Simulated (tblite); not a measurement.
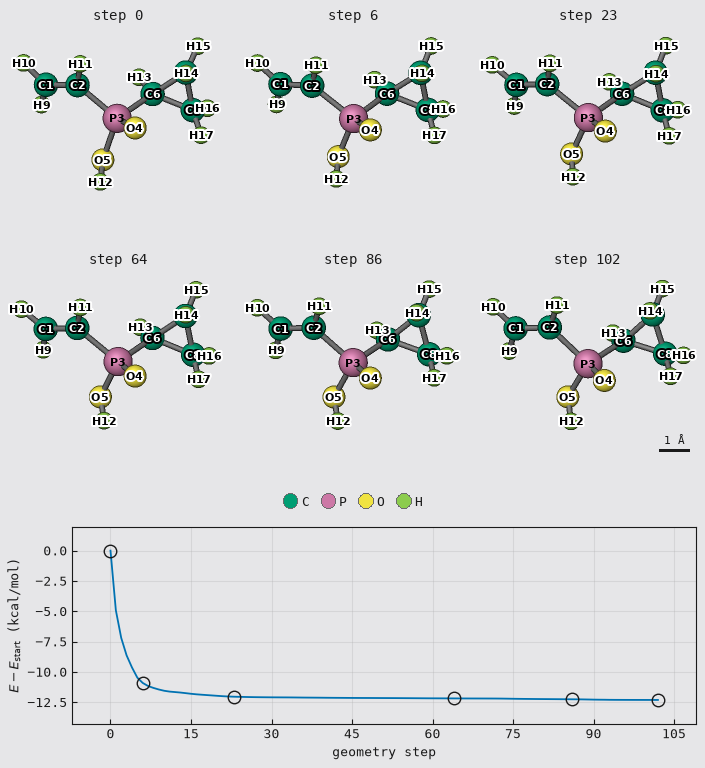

Frames of a relaxation of C$_{5}$H$_{9}$O$_{2}$P, marked on the history of the run. The picture is a ball-and-stick view, seen at a tilt.

Level of theory: GFN2-xTB geometry optimisation, gas phase in tblite 0.8.0. 

What happens along the run?

Answer. The energy falls by 12.3 kcal/mol in 102 geometry steps. The atom that moves furthest after the best rigid fit is an H atom (0.48 Å). Largest moves by element: H 0.48 Å, O 0.34 Å, C 0.19 Å, P 0.06 Å. Near-neighbour distances that change, for instance: O–P 1.693 → 1.615 Å, H–O 1.011 → 0.959 Å, O–P 1.507 → 1.468 Å, C–P 1.778 → 1.815 Å. Bond angles that change, for instance: C–P–O 111.6° → 104.5°, C–C–H 113.4° → 119.2°, C–C–H 114.0° → 119.1°. Among other motions, torsion angles change about C–P by about 25°. Cost: 0.67 s on 1 thread of Arm Neoverse V1 (shared host). From step 0 to 6: an O atom moves most (0.12 Å), energy −10.9 kcal/mol. From step 6 to 23: O and H atoms move most (0.12 Å), energy −1.14 kcal/mol. From step 23 to 64: an H atom moves most (0.13 Å), energy −0.14 kcal/mol. From step 64 to 86: H atoms move most (0.15 Å), energy −0.07 kcal/mol. From step 86 to 102: an H atom moves most (0.12 Å), energy −0.05 kcal/mol.
